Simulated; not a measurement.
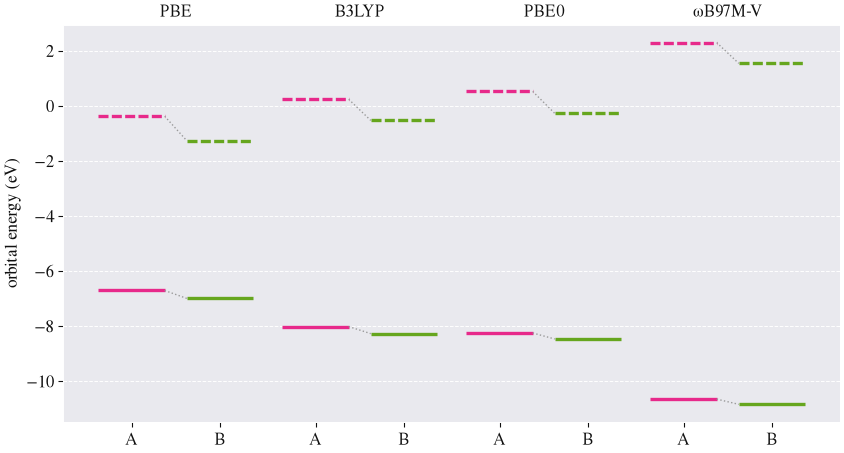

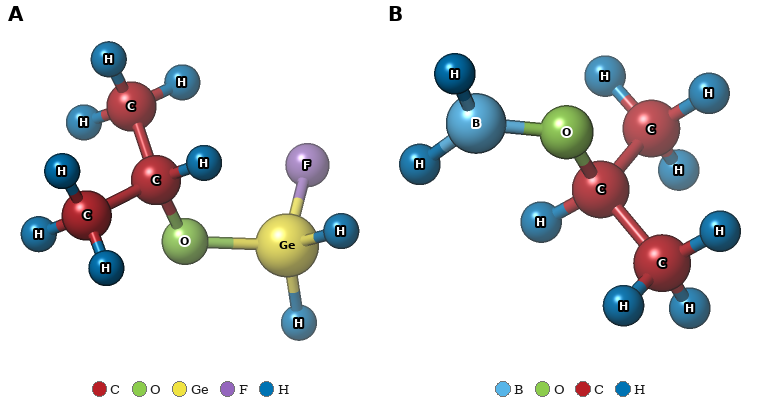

One change: A, C₃H₉FGeO (SMILES CC(C)[O][GeH2][F]), becomes B, C₃H₉BO (SMILES BOC(C)C). GeH₂F (bound through Ge) on O is replaced by BH₂. HOMO (solid) and LUMO (dashed) computed in def2-TZVPP at PBE0-D4/def2-TZVP geometries, both minima by their frequencies, gas phase. Empty levels above zero depend strongly on the basis.

**What does the change do to HOMO and LUMO?**

PBE: the HOMO falls by 0.29 eV, the LUMO falls by 0.89 eV, and the separation goes from 6.33 to 5.73 eV. B3LYP: the HOMO falls by 0.26 eV, the LUMO falls by 0.77 eV, and the separation goes from 8.25 to 7.74 eV. PBE0: the HOMO falls by 0.22 eV, the LUMO falls by 0.80 eV, and the separation goes from 8.77 to 8.19 eV. ωB97M-V: the HOMO falls by 0.19 eV, the LUMO falls by 0.75 eV, and the separation goes from 12.95 to 12.38 eV.

**Do the functionals agree on the effect?**

They agree on the direction for both levels; the HOMO shift lies between −0.29 and −0.19 eV and the LUMO shift between −0.89 and −0.75 eV, while the separations themselves differ by up to 6.7 eV between functionals.

Note: one conformer of each flexible molecule.
